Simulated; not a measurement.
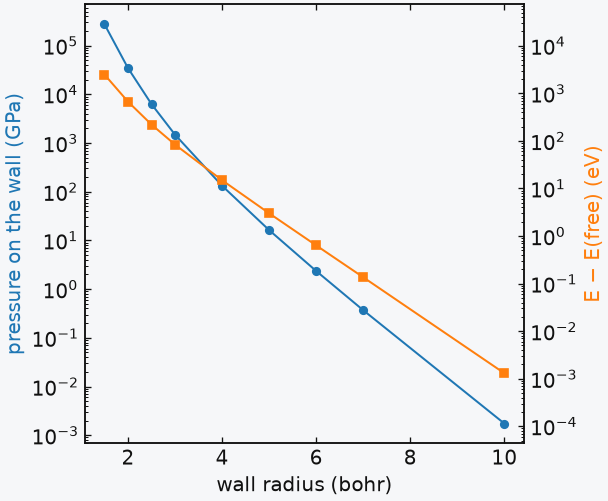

A free Rn atom; electrons: [Xe] 4f14 5d10 6s2 6p6. It is put inside a hard spherical wall of varying radius. Computed with the in-house radial solver: scalar-relativistic Kohn-Sham, r2SCAN, spin-polarised, spherical densities, finite nucleus. The plot shows the pressure on the wall (left axis) and the energy above the free species (right axis).

> Read the pressure and the energy cost of confinement.

The pressure grows from 0.0017 GPa at 10 bohr through 130 GPa at 4 bohr to 270000 GPa at 1.5 bohr, and the energy above the free species from 0.00130 eV through 14.9 eV to 2482 eV. The pressure is −dE/dV with V = 4πR³/3.

Time and hardware: 11 timed runs behind this took 0.25 to 0.29 s of wall time each (median 0.27 s), on one thread (processor not recorded).
